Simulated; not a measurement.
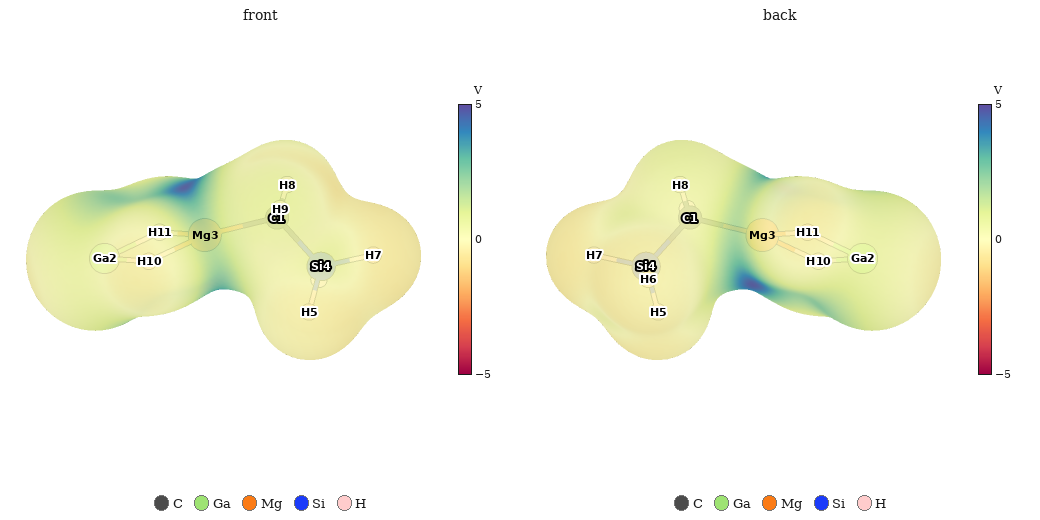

CH7GaMgSi. The molecular electrostatic potential painted on the density surface at 0.002 e/bohr³, seen from the front and from behind; the colour scale runs from red (negative) to blue (positive).

Geometry: PBE0-D3(BJ)/def2-SVP.

Computed with an electronic-structure code, isolated molecule in a Gaussian basis; Kohn-Sham density functional theory, functional PBE0.

```
atom    x (Å)    y (Å)    z (Å)
   C  -0.4345  -1.8540   1.7853
  Ga  -1.3579  -2.6953  -3.0574
  Mg  -0.8120  -2.2093  -0.2477
  Si   1.3532  -2.0201   2.2672
   H   1.8636  -3.3977   1.9508
   H   2.2065  -1.0637   1.4828
   H   1.6560  -1.7740   3.7179
   H  -0.7822  -0.8352   2.0371
   H  -1.0372  -2.5598   2.3858
   H  -1.3105  -3.6044  -1.4236
   H  -0.8704  -1.3037  -1.9073
```

### Where is the surface potential most negative and most positive?

The most negative region (about −0.5 V) lies over C1 and H7, the most positive (about +4.5 V) over Mg3.

Time and hardware: the run behind this (11 atoms in its input) took 13 s (wall time) on 2 threads of Arm Neoverse V1. Command: `dft run input.yaml --threads 2 --pin off --max-ram 4350MiB --events-out events.jsonl --progress --plain --runs-dir runs`. The host was shared, and the program was a development build.
